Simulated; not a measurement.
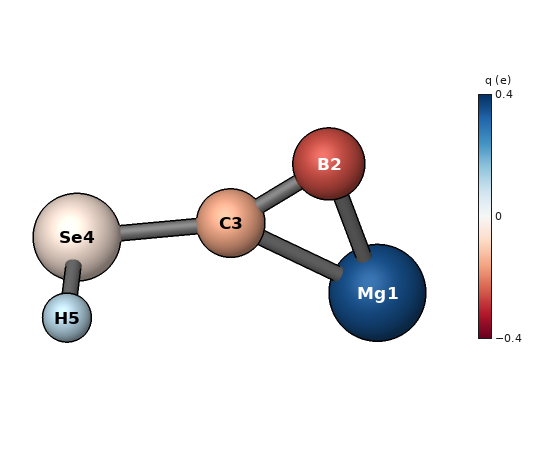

Atoms are coloured by their Mulliken charges. The geometry was computed by an optimisation with PBE0-D4/def2-TZVP. No frequency run is at hand to confirm it as a minimum. Level of theory: RKS PBE0-D4/def2-TZVP.

Give the Mulliken charges atom by atom.

```csv
atom,value (e)
Mg1,0.35
B2,−0.26
C3,−0.15
Se4,−0.05
H5,0.11
```

Mulliken values depend strongly on the basis set and can even reverse the polarity of a bond.

The PBE0-D4/def2-TZVP run behind this (5 atoms in its input) took 35 s on 2 threads of Arm Neoverse V2. The host was shared, and the program was a development build.
